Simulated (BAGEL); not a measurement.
# CF+ (SMILES [C+]F) at HF/6-31G(d) (density fitting with cc-pvqz-jkfit, spherical functions)

Aim: the vertical ionisation energy of CF+ at HF/6-31G* (density fitting with cc-pvqz-jkfit, spherical functions), from 2 runs. 

The calculation is run with BAGEL 1.2.2.

2 further runs of the same task are left out: 2 set aside as unsound or not needed.

### 1 The system as given

CF+: 2 atoms, total charge +1, spin state singlet. SMILES: `[C+]F`. The shape is that of a PBE0-D4/def2-TZVP optimisation.

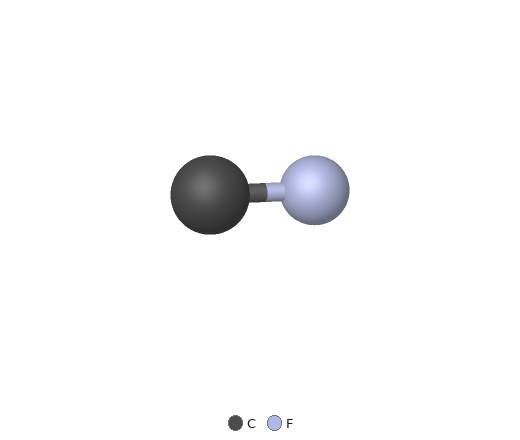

Viewed from a chosen angle; carbon dark grey, fluorine light blue.

### 2 The energy at HF/6-31G(d) (density fitting with cc-pvqz-jkfit, spherical functions)

input.json

```json
{ "bagel" : [

{
  "title" : "molecule",
  "basis" : "6-31gs.json",
  "df_basis" : "cc-pvqz-jkfit",
  "angstrom" : true,
  "geometry" : [
    { "atom" : "C", "xyz" : [    0.492270,   -0.160830,    0.253170 ] },
    { "atom" : "F", "xyz" : [   -0.492270,    0.160830,   -0.253170 ] }
  ]
},
{ "title" : "hf", "charge" : 1 },
{ "title" : "print", "file" : "orbitals.molden", "orbitals" : true }

]}
```

The basis set 6-31G* is read from a file made from the Basis Set Exchange's data (not shown).

On the command line:

```
BAGEL_NUM_THREADS=1 BAGEL input.json > input.out
```

Output:

```text
* using 1 threads per process

  ===============================================================
  ===============================================================

  *** Geometry ***

  { "atom" : "C", "xyz" : [      0.930255,     -0.303925,      0.478422 ] },
  { "atom" : "F", "xyz" : [     -0.930255,      0.303925,     -0.478422 ] },

  Number of auxiliary basis functions:      212

  Since a DF basis is specified, we compute 2- and 3-index integrals:
    o Being stored without compression. Storage requirement is 0.001 GB

  Number of basis functions:       28
  Number of electrons      :       15

    * METHOD: MOLECULE                             0.03

  *** RHF ***

  === Nuclear Repulsion ===
    24.7859488034

      * DIIS with orbital gradients will be used.

  === RHF iteration (6-31gs.json) ===
      0       -136.76626065          0.03855938           0.00
      1       -136.81630699          0.02663559           0.00
      2       -136.84499929          0.00255693           0.00
      3       -136.84552269          0.00060897           0.00
      4       -136.84557120          0.00012617           0.00
      5       -136.84557312          0.00002320           0.00
      6       -136.84557318          0.00000287           0.00
      7       -136.84557318          0.00000020           0.00
      8       -136.84557318          0.00000006           0.00
      9       -136.84557318          0.00000001           0.00
     10       -136.84557318          0.00000000           0.00
    * SCF iteration converged.

    * Permanent dipole moment:
           (   -0.450477,     0.147176,    -0.231676) a.u.

    * METHOD: HF                                   0.05

    * METHOD: PRINT                                0.00

  ===============================================================
```

Run time: 0.56 s. Hardware: 1 thread of AMD EPYC 7R43 (Zen 3), shared host; peak memory 0.14 GiB.

### 3 Doublet [CF]2+

calc.json

```json
{ "bagel": [

{
  "title": "molecule",
  "basis": "6-31gs.json",
  "df_basis": "cc-pvqz-jkfit",
  "angstrom": true,
  "geometry": [
    { "atom": "C", "xyz": [    0.492270,   -0.160830,    0.253170 ] },
    { "atom": "F", "xyz": [   -0.492270,    0.160830,   -0.253170 ] }
  ]
},
{
  "title": "uhf",
  "charge": 2,
  "nopen": 1
},
{
  "title": "print",
  "file": "orbitals.molden",
  "orbitals": true
}

]}
```

The basis set 6-31G* is read from a file made from the Basis Set Exchange's data (not shown).

On the command line:

```
BAGEL_NUM_THREADS=1 BAGEL calc.json > calc.out
```

Output:

```text
* using 1 threads per process

  ===============================================================
  ===============================================================

  *** Geometry ***

  { "atom" : "C", "xyz" : [      0.930255,     -0.303925,      0.478422 ] },
  { "atom" : "F", "xyz" : [     -0.930255,      0.303925,     -0.478422 ] },

  Number of auxiliary basis functions:      212

  Since a DF basis is specified, we compute 2- and 3-index integrals:
    o Being stored without compression. Storage requirement is 0.001 GB

  Number of basis functions:       28
  Number of electrons      :       15

    * METHOD: MOLECULE                             0.04

  *** Open-shell HF ***

  === Nuclear Repulsion ===
    24.7859488034

      * DIIS with orbital gradients will be used.

  === UHF iteration (6-31gs.json) ===
      0       -135.74175835          0.09907472           0.01
      1       -135.86373185          0.07219730           0.01
      2       -135.88604803          0.05804644           0.01
      3       -135.92189046          0.00365169           0.01
      4       -135.92311619          0.00135395           0.01
      5       -135.92351724          0.00055215           0.01
      6       -135.92371422          0.00021700           0.01
      7       -135.92379741          0.00010176           0.01
      8       -135.92381453          0.00004972           0.01
      9       -135.92382459          0.00003037           0.01
     10       -135.92382751          0.00000770           0.01
     11       -135.92382761          0.00000115           0.01
     12       -135.92382761          0.00000022           0.01
     13       -135.92382761          0.00000015           0.01
     14       -135.92382761          0.00000004           0.00
     15       -135.92382761          0.00000002           0.00
     16       -135.92382761          0.00000001           0.00
    * SCF iteration converged.

    * S^2 (UHF) is 0.7736

    * Permanent dipole moment:
           (   -1.603259,     0.523802,    -0.824542) a.u.

    * METHOD: UHF                                  0.15

    * METHOD: PRINT                                0.01

  ===============================================================
```

It took 0.81 s on 1 thread of AMD EPYC 7R43 (Zen 3), shared host; peak memory 0.14 GiB.

### 4 Summary of results

Level: HF/6-31G* (density fitting with cc-pvqz-jkfit, spherical functions).

| quantity | value |
| --- | --- |
| singlet CF+: total energy | -136.84557 Eh |
| singlet CF+: HOMO energy | -26.51 eV |
| singlet CF+: LUMO energy | -7.35 eV |
| singlet CF+: HOMO–LUMO gap | 19.16 eV |
| doublet [CF]2+: total energy | -135.92383 Eh |
| doublet [CF]2+: ⟨S²⟩ | 0.774 |
| vertical ionisation energy (to the doublet dication) | 25.082 eV |

**Reading.** Removing an electron at fixed nuclei costs 25.08 eV (578 kcal/mol). The negative HOMO energy of the first species, 26.51 eV, lies 1.43 eV above that difference.
